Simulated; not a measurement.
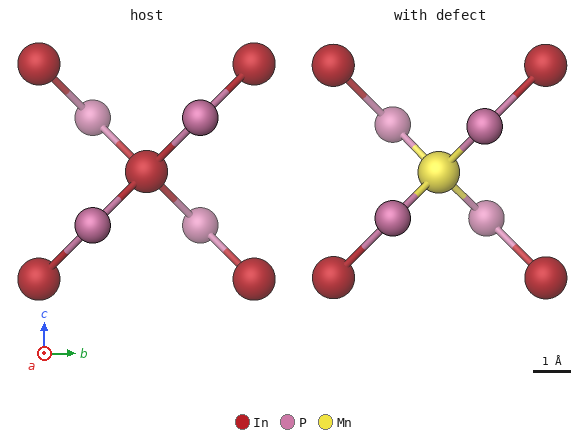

Left: perfect InP. Right: the same region with one point defect, after relaxing the atoms in a supercell of 64 sites. A ball-and-stick model of the atoms within 4.6 Å of one point, in a slice 3.4 Å thick across the line of sight, seen along the a axis.

Theory: DFT, PBEsol, PAW, plane waves. Set-up: plane-wave cutoff 420 eV; k-point mesh 1 × 1 × 1; mesh shifted by (0.25, 0.25, 0.25); no spin polarisation. Fermi-Dirac smearing of 0.01 eV. A uniform background neutralises the charged cell. The axes drawn are those of the host's conventional cell.

Which defect is it?

An indium atom is replaced by manganese.

The charge state of the cell is +2.

How does the lattice respond?

In the host the In atom has 4 P at 2.55 Å; the Mn atom ends with 4 P at 2.17 to 2.20 Å. Of the host's atoms, a phosphorus atom moves furthest from its site, by 0.41 Å.

Limits of the set-up: an element that often carries a moment was run without spin polarisation; the cell is charged, on a uniform background, and energies carry no finite-size correction.

Time and hardware: the PBEsol relaxation behind this (64 atoms in its input) took 6.8 s of wall time on one NVIDIA GB200 GPU, with 8 threads of Arm Neoverse V2. The machine was shared, so the time is rough. The program was a development build.
